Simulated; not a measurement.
# Run report: MgH₇Cl₂O₁₂, molecular dynamics

The run: molecular dynamics of MgH₇Cl₂O₁₂ (defect cell, 22 atoms in the cell). Method and program: DFT PBEsol, scalar-relativistic, plane waves, PAW.

The structure derives from an entry of the Crystallography Open Database. One setting was made poor on purpose. It belongs to a series of runs on one base structure; here: an input spoilt on purpose.

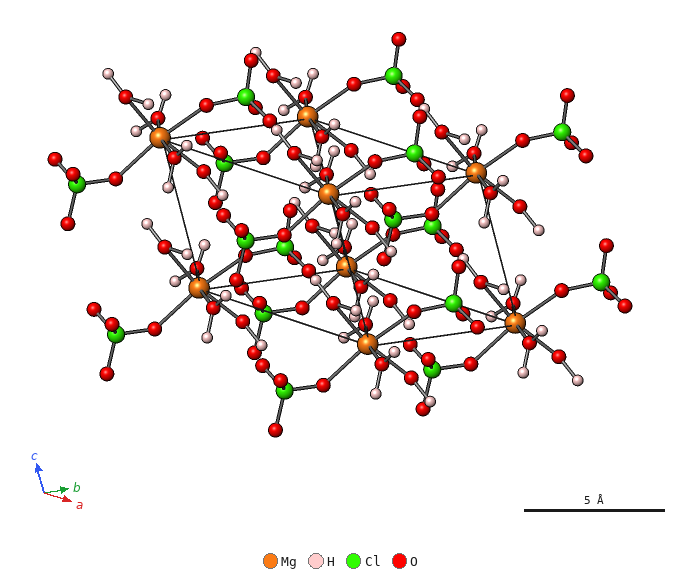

The starting structure (ball-and-stick view of the cell of the calculation, seen at an oblique angle).

## Input file
```yaml
crystal:
  lattice:
    - [5.7401, -4.0008, 0.0]
    - [5.7401, 4.0008, 0.0]
    - [-2.254186, 0.0, 5.491658]
  atoms:
    - { symbol: Mg, position: [-0.02755615, 0.0147354, 0.00066528] }
    - { symbol: H, position: [0.72918219, 0.36743106, 0.14516077] }
    - { symbol: H, position: [0.57445868, 0.27065851, 0.85869701] }
    - { symbol: H, position: [0.29788074, 0.65532759, 0.84165856] }
    - { symbol: H, position: [0.40081519, 0.74520033, 0.14686965] }
    - { symbol: H, position: [1.09628737, 0.87073007, 0.29124478] }
    - { symbol: H, position: [0.25997585, 0.0359227, 0.72239478] }
    - { symbol: H, position: [0.80262538, 0.95463935, 0.37159836] }
    - { symbol: Cl, position: [0.32254146, 0.29331942, 0.36345748] }
    - { symbol: Cl, position: [0.67333359, 0.69432911, 0.62353726] }
    - { symbol: O, position: [0.21507826, 0.12863357, 0.29120301] }
    - { symbol: O, position: [0.76610009, 0.86268064, 0.67069235] }
    - { symbol: O, position: [0.20524758, 0.45428696, 0.22657573] }
    - { symbol: O, position: [0.47710212, 0.79006503, 0.70329906] }
    - { symbol: O, position: [0.81238166, 0.54502134, 0.76365591] }
    - { symbol: O, position: [0.51867245, 0.21081373, 0.2904574] }
    - { symbol: O, position: [0.35365847, 0.35821206, 0.61000157] }
    - { symbol: O, position: [0.62621159, 0.61451458, 0.35421765] }
    - { symbol: O, position: [0.72525805, 0.28211175, -0.00024649] }
    - { symbol: O, position: [0.28478452, 0.75939174, 0.02030905] }
    - { symbol: O, position: [0.92886573, 0.90337821, 0.27166384] }
    - { symbol: O, position: [0.11343382, 0.10060393, 0.81617193] }
basis:
  ecutwfc: 420.0
kpoints:
  mp_grid: { grid: [2, 2, 2] }
hamiltonian:
  xc: pbesol
scf:
  occupations: { method: fermi_dirac, width: 0.05 }
  lower_state_search: "off"
  max_iter: 66
md:
  timestep: 0.5
  n_steps: 25
  ensemble: nvt_nose_hoover
  temperature: 1920.0
  initial_velocities: maxwell_boltzmann
  seed: 901748
  nose_hoover: { tau: 200.0, chain_length: 5 }
  dt: 0.5
```

Launch command:
```bash
dft run input.yaml --threads 1 --pin off --max-ram 3072MiB --backend cpu --events-out ev --progress --plain --runs-dir out
```

## Output
```
Error: YAML parse error: error: line 47 column 3: unknown field `dt`, expected one of timestep, n_steps, ensemble, temperature, temperature_schedule, friction, pressure, stress_2d, fix_cell, beads, quantum_up_to, nose_hoover, initial_velocities, initial_site_velocities, seed, constraints, density_extrapolation, masses
  --> <input>:47:3
   |
45 |   seed: 901748
46 |   nose_hoover: { tau: 200.0, chain_length: 5 }
47 |   dt: 0.5
   |   ^ unknown field `dt`, expected one of timestep, n_steps, ensemble, temperature, temperature_schedule, friction, pressure, stress_2d, fix_cell, beads, quantum_up_to, nose_hoover, initial_velocities, initial_site_velocities, seed, constraints, density_extrapolation, masses
48 | checkpoint: { write: ck, compress: false, write_wavefunctions: fals…
   |
```

## What the run reported

```tsv
quantity	value
outcome	refused by the program
hardware	1 thread of Intel Xeon @ 2.50GHz (Skylake/Cascade Lake), 16 GiB of memory available, shared host
```

The program refused the input: “YAML parse error: error: line 47 column 3: unknown field `dt`, expected one of timestep, n_steps, ensemble, temperature, temperature_schedule, friction, pressure, stress_2d, fix_cell, beads, quantum_up_to, nose_hoover, initial_velocities, initial_site_velocities, seed, constraints, density_extrapolation, masses --> …” A deliberately poor setting: bad input.

Time and hardware: the PBEsol dynamics run behind this (22 atoms in its input) lasted 0.03 s of wall time on one thread of Intel Xeon Platinum 8259CL (Skylake/Cascade Lake). The machine was shared with other jobs. The program was a development build.
